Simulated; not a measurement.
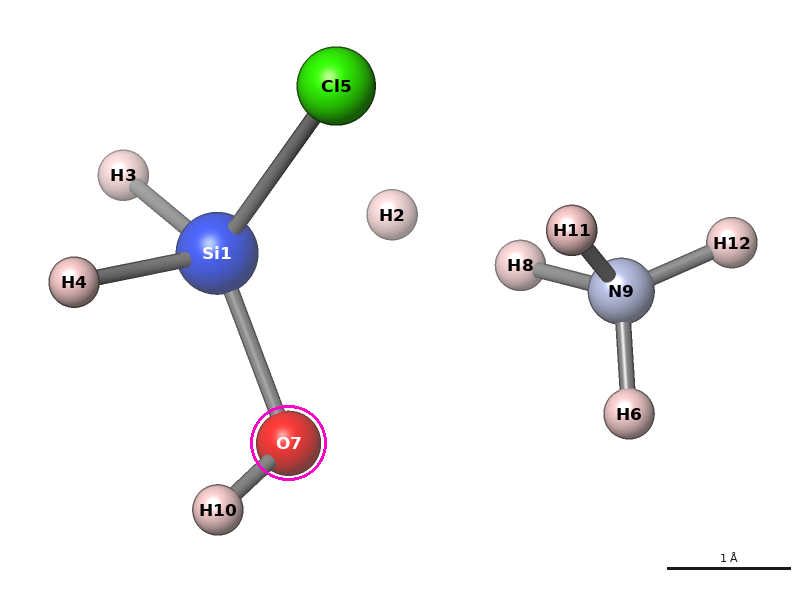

(Drawn from a calculation with the program.)

Orthographic view. Atoms fade into the background with distance from the viewer. Geometry: start.

### Which atoms are bonded to the circled atom?

The circled atom is O7; it is bonded to Si1, H10.

### Which two atoms are farthest apart in space?

H4 and H12, 5.44 Å.

### Of Si1 and H4, which is nearer the viewer?

H4; the bond to Si1 points away from the viewer, so it looks shorter than its 1.53 Å.

Run time: the PBE0-D4/def2-SVP run behind this (12 atoms in its input) needed 52 s of wall time on 4 threads of Arm Neoverse V2. The host was shared with other jobs. The program was a development build.
